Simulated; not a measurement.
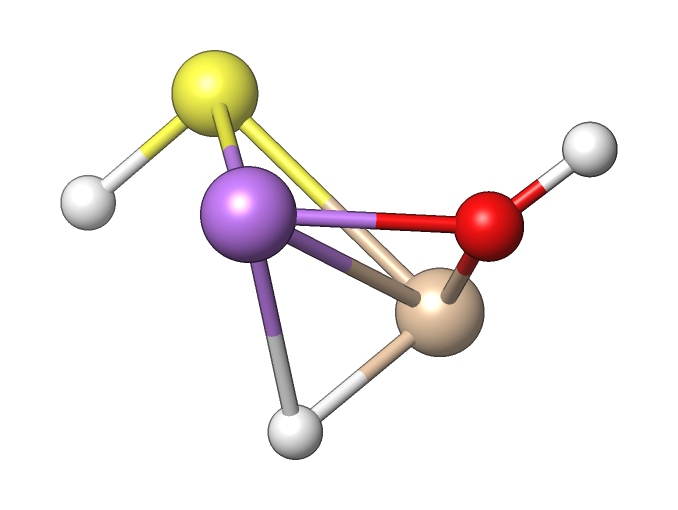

The picture shows a molecular structure as a ball-and-stick model. Every bond is drawn as one stick, whatever its order. Colours: lithium purple, silicon light orange, oxygen red, sulfur yellow, hydrogen white.

> Count the atoms of each element.

H₃LiOSSi, 7 atoms: 3 hydrogen, 1 lithium, 1 oxygen, 1 sulfur and 1 silicon.

> How many bonds of each kind are drawn?

1 Li–Si, 1 O–Si, 1 Li–H, 1 Li–S, 1 Si–H, 1 Li–O, 1 S–H, 1 O–H, 1 S–Si. Sticks follow a distance rule.

> How many atoms are distinct by symmetry?

7: 1 Li, 1 Si, 1 O, 1 S, 1 H, 1 H, 1 H.

The parts below concern this one geometry. Atoms keep their numbers from picture to picture. The computed structure is the end point of a PBE0-D4/def2-TZVP optimisation. No frequency run is at hand to confirm it as a minimum.

## Shape

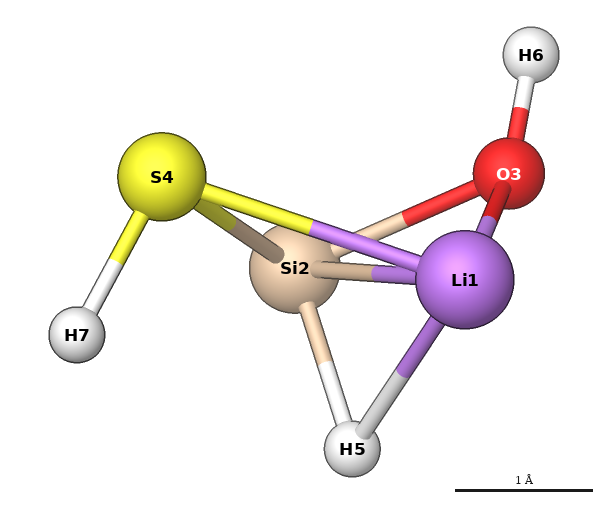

The atoms are numbered. No frequency run is at hand to confirm it as a minimum.

Give these bond angles: Li1–Si2–O3, Li1–Si2–S4, Li1–O3–Si2, Li1–O3–H6, Li1–S4–Si2, Li1–S4–H7, Si2–Li1–O3, Si2–Li1–S4, Si2–S4–H7, O3–Li1–H5, O3–Si2–S4, S4–Si2–H5.

```
     angle  degrees
Li1–Si2–O3     47.7
Li1–Si2–S4     57.9
Li1–O3–Si2     86.0
 Li1–O3–H6    139.2
Li1–S4–Si2     62.9
 Li1–S4–H7     99.0
Si2–Li1–O3     46.3
Si2–Li1–S4     59.3
 Si2–S4–H7     97.1
 O3–Li1–H5     73.5
 O3–Si2–S4     90.4
 S4–Si2–H5     87.4
```

## Electronic properties

No frequency run is at hand to confirm it as a minimum. Level of theory: RKS PBE0-D4/def2-TZVPP.

What does the calculation give?

- HOMO energy (Kohn–Sham orbital): −5.56 eV
- LUMO energy (Kohn–Sham orbital): −0.89 eV
- HOMO–LUMO gap: 4.66 eV
- dispersion correction: −13.2 kJ/mol

## Dipole moment

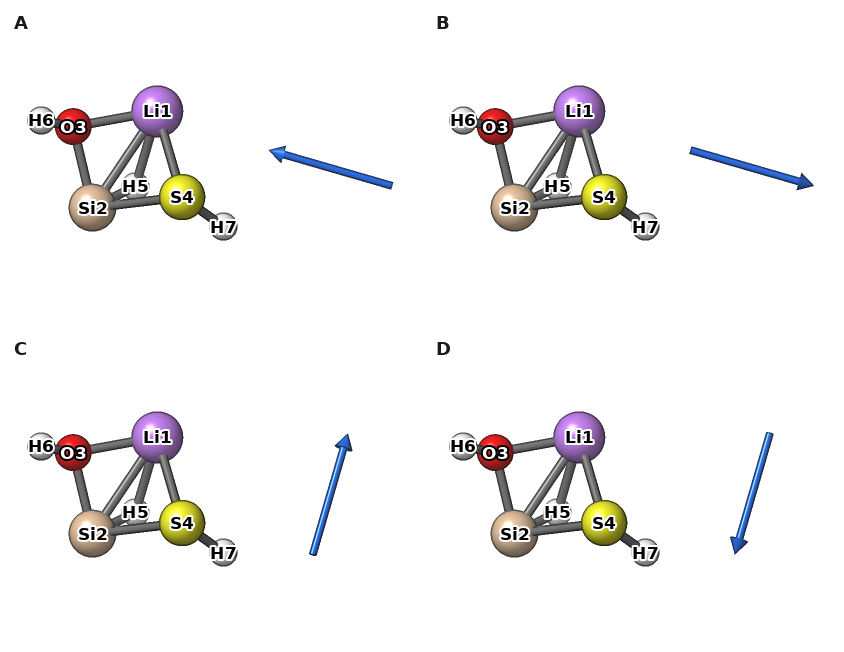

The same molecule four times, each with an arrow. No frequency run is at hand to confirm it as a minimum. Method: RKS PBE0-D4/def2-TZVP.

> Which arrow points along the dipole moment, from the negative to the positive end?

C. The dipole moment is 4.55 D; it points from the side of Si2 to the side of Li1 (the outermost atoms at the two ends).

## Charges

The questions are on Mulliken charges. No frequency run is at hand to confirm it as a minimum. Method: RKS PBE0-D4/def2-TZVP.

Give the Mulliken charges atom by atom.

| atom | value (e) |
| --- | --- |
| Li1 | 0.71 |
| Si2 | 0.03 |
| O3 | −0.66 |
| S4 | −0.48 |
| H5 | −0.10 |
| H6 | 0.34 |
| H7 | 0.17 |

Mulliken values depend strongly on the basis set and can even reverse the polarity of a bond.

Wall time of the runs with 7 atoms in the input: PBE0-D4/def2-TZVPP, 0.9 s; PBE0-D4/def2-TZVP, 9 s. They ran on 2 threads of AMD EPYC 9R45. Launch command: `dft run in.yaml --threads 2 --pin off --events-out ev --progress --plain --max-ram 4352MiB`. Each time covers all that its run computed. The hosts were shared, and the program was a development build.
